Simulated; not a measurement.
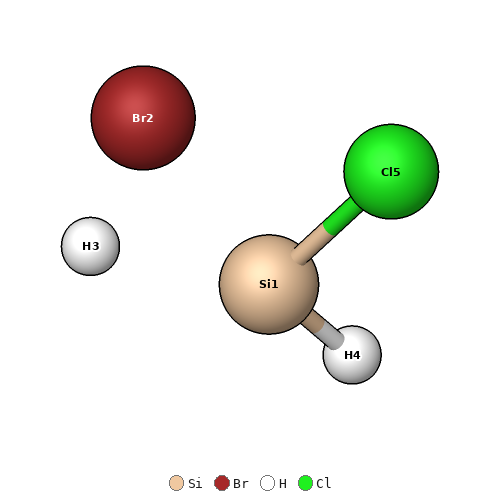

The system is the reacting system BrClH2Si (fragments BrClH₂Si where the first distance is long, ClHSi + BrH where the second is long); the picture shows the reference structure. 
- First axis: distance Br2–H3 (bond that forms). Second axis: distance Si1–Br2 (bond that breaks).
- Relaxed at each point: all other coordinates.
- The grid has 10 × 10 points.
- Points are written as (first, second).
- Energies: kJ/mol, counted from a guessed transition structure relaxed with its forming and breaking bonds held.
- Energies and slopes of some neighbouring points disagree (a jump in structure or state, or too coarse a mesh). The reference is spin-restricted, so regions where a bond is pulled apart into radicals lie too high.
- The calculation used an electronic-structure code, RKS B3LYP-D4/def2-SVP.

Its coordinates:

```yaml
atoms:
  - { symbol: Si, position_ang: [-0.2891, 0.5720, -0.0445] }
  - { symbol: Br, position_ang: [0.7119, -1.9032, -0.4494] }
  - { symbol: H, position_ang: [0.6899, -0.1671, -1.4459] }
  - { symbol: H, position_ang: [-1.6941, 0.1826, 0.2699] }
  - { symbol: Cl, position_ang: [0.5814, 1.3159, 1.6699] }
```

Range: distance Br2–H3 (bond that forms) from 1.359 to 2.559 Å; distance Si1–Br2 (bond that breaks) from 2.079 to 3.279 Å.

Predict the map.

Answer. The lowest grid point is at (2.559 Å, 2.156 Å), −248 kJ/mol from a guessed transition structure relaxed with its forming and breaking bonds held. It lies at the edge of the scanned range, so the true minimum may lie outside. Some other grid points that lie below all their computed neighbours, which need not make them true minima: (1.436 Å, 2.955 Å) (211 kJ/mol higher). The highest grid point, (1.359 Å, 2.079 Å), lies 365 kJ/mol above the lowest.

```
second ↓, first →  1.359  1.436  1.542  1.663  1.794  1.935  2.082  2.235  2.395  2.559
            3.279    −27    −34    −23    −15     −6      1      6      7      4     −2
            3.115    −29    −36    −24    −19    −14    −11    −10    −14    −23    −36
            2.955    −30    −37    −23    −22    −21    −23    −29    −40    −56    −74
            2.802    −28    −35    −19    −23    −28    −37    −51    −70    −93   −114
            2.655    −22    −30    −12    −21    −34    −52    −76   −103   −131   −155
            2.514    −11    −20      1    −17    −40    −69   −103   −136   −167   −194
            2.383      7     −2     18    −10    −44    −84   −125   −164   −198   −225
            2.262     36     26     43      3    −42    −91   −138   −181   −217   −245
            2.156     76     65     76     25    −30    −86   −138   −183   −220   −248
            2.079    118    105    110     51    −11    −71   −126   −172   −209   −237
```

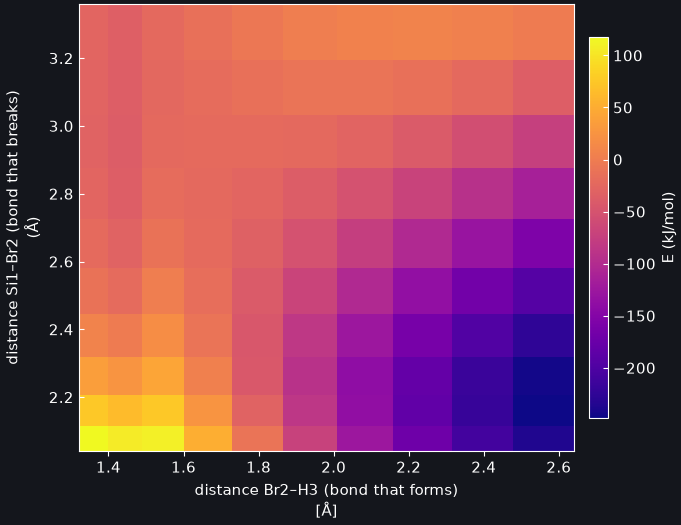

Drawn: one coloured cell a grid point.

Time for the 100 points that were run: 14 min on 1 thread of Arm Neoverse V2 (shared host).
